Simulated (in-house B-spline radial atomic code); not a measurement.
**Ca⁴⁺: excited configurations**

Wanted: excitation energies of Ca⁴⁺ as differences of total energies (ΔSCF).

Method: non-relativistic Hartree-Fock, average of configuration, point nucleus, basis-set limit. Code: in-house B-spline radial atomic code version 1.

**1. The system**

```
element       : calcium (Z = 20)
charge        : +4
electrons     : 16
configuration : [Ne] 3s2 3p4
Hamiltonian   : non-relativistic
nucleus       : point
```

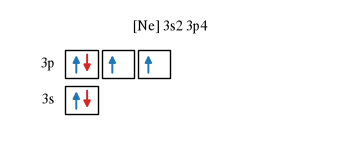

The shells outside the core, filled by Hund's rule for the drawing.

The boxes draw the filling by Hund's rule, which heavy ions in jj coupling don't follow; these runs average over all states of the configuration.

Settings of the run:

```ini
Z = 20
electrons = 16.0
configuration = [Ne] 3s2 3p4
hamiltonian = nr
method = hf
spin_polarised = False
```

This reference run was done before. Its total energy is -671.856228 hartree, and its levels are (the highest eight at most):

```
orbital  occupation  energy (eV)  <r> (bohr)
     1s           2     -4123.62     0.07729
     2s           2      -514.78      0.3628
     2p           6      -427.94      0.3266
     3s           2      -108.59       1.105
     3p           4      -86.053       1.168
```

**2. Configuration [Ne] 3p4 4s1 5s1**

Settings of the run:

```ini
Z = 20
electrons = 16.0
configuration = [Ne] 3p4 4s1 5s1
hamiltonian = nr
method = hf
spin_polarised = False
```

From the run's result record (rounded, not every field):

```text
status: converged
scf [iteration, energy, orbital gradient]:
  - [1, -662.776519679, 1.26]
  - [2, -667.307455814, 0.317]
  - [3, -665.397207307, 0.0927]
  - [4, -665.689857226, 0.0706]
  - [5, -665.897902925, 0.142]
  - [6, -665.919691353, 0.0169]
  - [7, -665.929041965, 0.00339]
  - [8, -665.929313231, 0.00333]
  - [9, -665.929353314, 0.00184]
  - [10, -665.929360868, 0.00107]
  - [11, -665.92936343, 0.000228]
  - [12, -665.929363531, 6.11e-05]
  - [13, -665.929363542, 6.16e-06]
  - [14, -665.929363542, 1.99e-06]
  - [15, -665.929363542, 1.64e-07]
energy [hartree]: {"total": -665.929363542, "kinetic": 665.929363854, "nuclear": -1533.79465192, "coulomb": 233.461946107, "exact_exchange": -31.5260215851}
orbitals [hartree, bohr; first row names the columns]:
  - ["name", "occ", "eps", "<r>"]
  - ["1s", 2.0, -152.70338, 0.077293]
  - ["2s", 2.0, -19.958012, 0.36293]
  - ["2p", 6.0, -16.816501, 0.32562]
  - ["3p", 4.0, -3.8054523, 1.1051]
  - ["4s", 1.0, -1.6079412, 2.2368]
  - ["5s", 1.0, -0.94189597, 4.6506]
sum_r [bohr^k]: {"-1": 76.68973, "1": 14.14205, "2": 35.57795}
energy_minus_base [hartree]: 5.92686405
```

Wall time 0.18 s (1 thread, shared host).

energy_minus_base is the energy less that of the reference run.

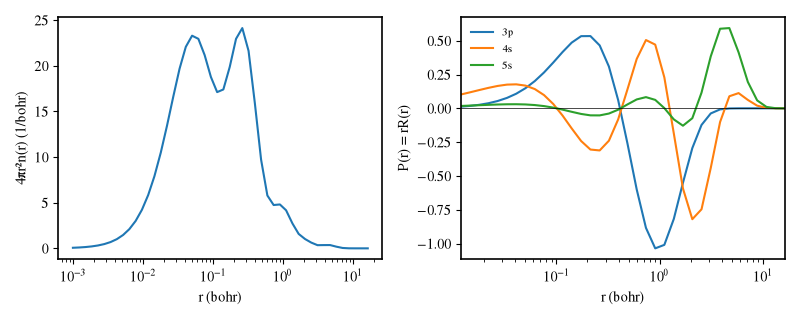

Radial density (left) and the radial functions of 3p, 4s, 5s (right).

Clear maxima of the radial density (full grid of the record): 0.050, 0.26 bohr.

X-ray form factor of the spherical density:

```
sinθ/λ (1/Å)  f (electrons)
           0         16.000
         0.1         14.247
         0.2         12.418
         0.3         10.806
         0.4          9.468
         0.6          7.550
         0.8          6.224
           1          5.127
         1.4          3.323
         1.8          2.221
         2.5          1.436
           4          0.934
           6          0.510
```

**3. [Ne] 3s1 3p3 3d1 5s1**

Settings of the run:

```ini
Z = 20
electrons = 16.0
configuration = [Ne] 3s1 3p3 3d1 5s1
hamiltonian = nr
method = hf
spin_polarised = False
```

Results of the run:

```text
status: converged
scf [iteration, energy, orbital gradient]:
  - [1, -664.22380016, 0.331]
  - [2, -667.435751644, 0.109]
  - [3, -667.591949095, 0.0421]
  - [4, -667.615201027, 0.0172]
  - [5, -667.6193658, 0.00384]
  - [6, -667.619599976, 0.00054]
  - [7, -667.619598224, 0.000664]
  - [8, -667.619598514, 0.000273]
  - [9, -667.619598642, 9.18e-06]
  - [10, -667.619598644, 2.34e-06]
  - [11, -667.619598644, 1.19e-06]
  - [12, -667.619598644, 4.99e-08]
energy [hartree]: {"total": -667.619598644, "kinetic": 667.619598508, "nuclear": -1542.04314835, "coulomb": 238.196948315, "exact_exchange": -31.3929971186}
orbitals [hartree, bohr; first row names the columns]:
  - ["name", "occ", "eps", "<r>"]
  - ["1s", 2.0, -152.33928, 0.07728]
  - ["2s", 2.0, -19.566482, 0.36281]
  - ["2p", 6.0, -16.405859, 0.32595]
  - ["3s", 1.0, -4.4446141, 1.0819]
  - ["3p", 3.0, -3.6006831, 1.1297]
  - ["3d", 1.0, -2.4715495, 1.201]
  - ["5s", 1.0, -0.85075255, 4.6227]
sum_r [bohr^k]: {"-1": 77.10216, "1": 13.13065, "2": 32.45866}
energy_minus_base [hartree]: 4.23662895
```

Wall time 0.15 s (1 thread, shared host).

**4. [Ne] 3p4 3d1 4p1**

Settings of the run:

```ini
Z = 20
electrons = 16.0
configuration = [Ne] 3p4 3d1 4p1
hamiltonian = nr
method = hf
spin_polarised = False
```

Results of the run:

```text
status: converged
scf [iteration, energy, orbital gradient]:
  - [1, -663.753622674, 0.328]
  - [2, -666.928710493, 0.105]
  - [3, -667.140926945, 0.0373]
  - [4, -667.171036097, 0.0132]
  - [5, -667.175769911, 0.00391]
  - [6, -667.176069979, 0.000251]
  - [7, -667.176070963, 1.68e-05]
  - [8, -667.176070973, 4.67e-07]
  - [9, -667.176070973, 1.15e-08]
energy [hartree]: {"total": -667.176070973, "kinetic": 667.176070275, "nuclear": -1543.20802011, "coulomb": 240.540732526, "exact_exchange": -31.6848536635}
orbitals [hartree, bohr; first row names the columns]:
  - ["name", "occ", "eps", "<r>"]
  - ["1s", 2.0, -152.1973, 0.07729]
  - ["2s", 2.0, -19.419786, 0.36332]
  - ["2p", 6.0, -16.287861, 0.32592]
  - ["3p", 4.0, -3.4270275, 1.132]
  - ["3d", 1.0, -2.3629991, 1.2047]
  - ["4p", 1.0, -1.2877495, 2.808]
sum_r [bohr^k]: {"-1": 77.1604, "1": 11.37755, "2": 17.57262}
energy_minus_base [hartree]: 4.68015662
```

It took 0.11 s on 1 thread, shared host.

**5. [He] 2s2 2p5 3s2 3p3 4s1 5d1**

Settings of the run:

```ini
Z = 20
electrons = 16.0
configuration = [He] 2s2 2p5 3s2 3p3 4s1 5d1
hamiltonian = nr
method = hf
spin_polarised = False
```

Results of the run:

```text
status: converged
scf [iteration, energy, orbital gradient]:
  - [1, -650.003435842, 0.445]
  - [2, -654.823595294, 0.0931]
  - [3, -654.970523523, 0.0371]
  - [4, -654.995205557, 0.0151]
  - [5, -655.000280997, 0.00298]
  - [6, -655.000416562, 0.000119]
  - [7, -655.000416721, 8.82e-06]
  - [8, -655.000416722, 4.4e-07]
  - [9, -655.000416722, 6.24e-09]
energy [hartree]: {"total": -655.000416722, "kinetic": 655.00041681, "nuclear": -1498.91631733, "coulomb": 217.83217975, "exact_exchange": -28.9166959504}
orbitals [hartree, bohr; first row names the columns]:
  - ["name", "occ", "eps", "<r>"]
  - ["1s", 2.0, -154.57681, 0.077201]
  - ["2s", 2.0, -20.947625, 0.35641]
  - ["2p", 5.0, -18.060901, 0.31678]
  - ["3s", 2.0, -4.9515978, 1.0262]
  - ["3p", 3.0, -4.1434979, 1.0593]
  - ["4s", 1.0, -1.7729289, 2.3448]
  - ["5d", 1.0, -0.62493323, 5.4596]
sum_r [bohr^k]: {"-1": 74.94582, "1": 15.48566, "2": 47.03434}
energy_minus_base [hartree]: 16.8558109
```

Run time: 0.12 s. Hardware: 1 thread, shared host.

**6. Run with [Ne] 3p5 5f1**

Settings of the run:

```ini
Z = 20
electrons = 16.0
configuration = [Ne] 3p5 5f1
hamiltonian = nr
method = hf
spin_polarised = False
```

Results of the run:

```text
status: converged
scf [iteration, energy, orbital gradient]:
  - [1, -664.231283696, 0.327]
  - [2, -667.329941509, 0.0988]
  - [3, -667.412912231, 0.0388]
  - [4, -667.42652751, 0.0152]
  - [5, -667.429269168, 0.0033]
  - [6, -667.429354704, 0.000129]
  - [7, -667.429354921, 5.75e-06]
  - [8, -667.429354921, 1.39e-07]
energy [hartree]: {"total": -667.429354921, "kinetic": 667.429353171, "nuclear": -1541.28980001, "coulomb": 238.708840783, "exact_exchange": -32.2777488679}
orbitals [hartree, bohr; first row names the columns]:
  - ["name", "occ", "eps", "<r>"]
  - ["1s", 2.0, -152.30614, 0.077301]
  - ["2s", 2.0, -19.599544, 0.36347]
  - ["2p", 6.0, -16.463749, 0.32596]
  - ["3p", 5.0, -3.5785097, 1.1324]
  - ["5f", 1.0, -0.51186023, 6.0744]
sum_r [bohr^k]: {"-1": 77.06449, "1": 14.57381, "2": 50.64581}
energy_minus_base [hartree]: 4.42687267
```

It took 0.08 s on 1 thread, shared host.

**7. Configuration [He] 2s2 2p4 3s2 3p4 5p1 5g1**

Settings of the run:

```ini
Z = 20
electrons = 16.0
configuration = [He] 2s2 2p4 3s2 3p4 5p1 5g1
hamiltonian = nr
method = hf
spin_polarised = False
```

Results of the run:

```text
status: converged
scf [iteration, energy, orbital gradient]:
  - [1, -632.848895531, 0.572]
  - [2, -640.127333605, 0.667]
  - [3, -640.477083454, 0.199]
  - [4, -640.515670925, 0.0828]
  - [5, -640.522597038, 0.0111]
  - [6, -640.523153011, 0.00256]
  - [7, -640.523210761, 0.000756]
  - [8, -640.523225711, 0.000185]
  - [9, -640.523226056, 3.72e-05]
  - [10, -640.52322606, 5.82e-06]
  - [11, -640.52322606, 4.86e-07]
  - [12, -640.52322606, 1.93e-07]
energy [hartree]: {"total": -640.523226061, "kinetic": 640.523224344, "nuclear": -1454.80446102, "coulomb": 200.36269986, "exact_exchange": -26.6046892452}
orbitals [hartree, bohr; first row names the columns]:
  - ["name", "occ", "eps", "<r>"]
  - ["1s", 2.0, -156.7316, 0.077122]
  - ["2s", 2.0, -22.137503, 0.35142]
  - ["2p", 4.0, -18.856249, 0.30223]
  - ["3s", 2.0, -5.4286788, 0.99258]
  - ["3p", 4.0, -5.3459893, 1.0155]
  - ["5p", 1.0, -0.82961067, 4.4686]
  - ["5g", 1.0, -0.53109557, 5.0001]
sum_r [bohr^k]: {"-1": 72.74022, "1": 17.58172, "2": 57.49258}
energy_minus_base [hartree]: 31.3330015
```

Wall time 0.15 s (1 thread, shared host).

**8. Energies above the reference**

| net move | configuration | energy above the reference (eV) | largest <r> (bohr) |
| --- | --- | --- | --- |
| 3p, 3s → 3d, 5s | [Ne] 3s1 3p3 3d1 5s1 | 115.28 | 4.62 |
| 2×3s → 3p, 5f | [Ne] 3p5 5f1 | 120.46 | 6.07 |
| 2×3s → 3d, 4p | [Ne] 3p4 3d1 4p1 | 127.35 | 2.81 |
| 2×3s → 4s, 5s | [Ne] 3p4 4s1 5s1 | 161.28 | 4.65 |
| 2p, 3p → 4s, 5d | [He] 2s2 2p5 3s2 3p3 4s1 5d1 | 458.67 | 5.46 |
| 2×2p → 5g, 5p | [He] 2s2 2p4 3s2 3p4 5p1 5g1 | 852.61 | 5.00 |

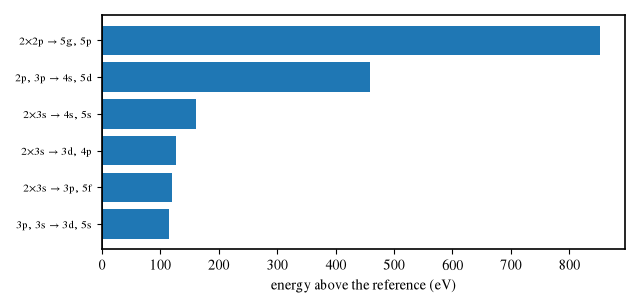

Energy of each configuration above the reference.

**Reading.** At the bottom stands 3p, 3s → 3d, 5s (115.28 eV), at the top 2×2p → 5g, 5p (852.61 eV). 6 of them lie more than 2 % above the ionisation threshold that Koopmans' theorem gives (86.053 eV), where such states can decay by emitting an electron. Two partly filled shells share a symmetry and can mix in the average, which may lower the energy, for: 3p, 3s → 3d, 5s; 2×3s → 3d, 4p; 2×3s → 4s, 5s; 2p, 3p → 4s, 5d; 2×2p → 5g, 5p. These are averages over configurations, without correlation, not spectroscopic levels.
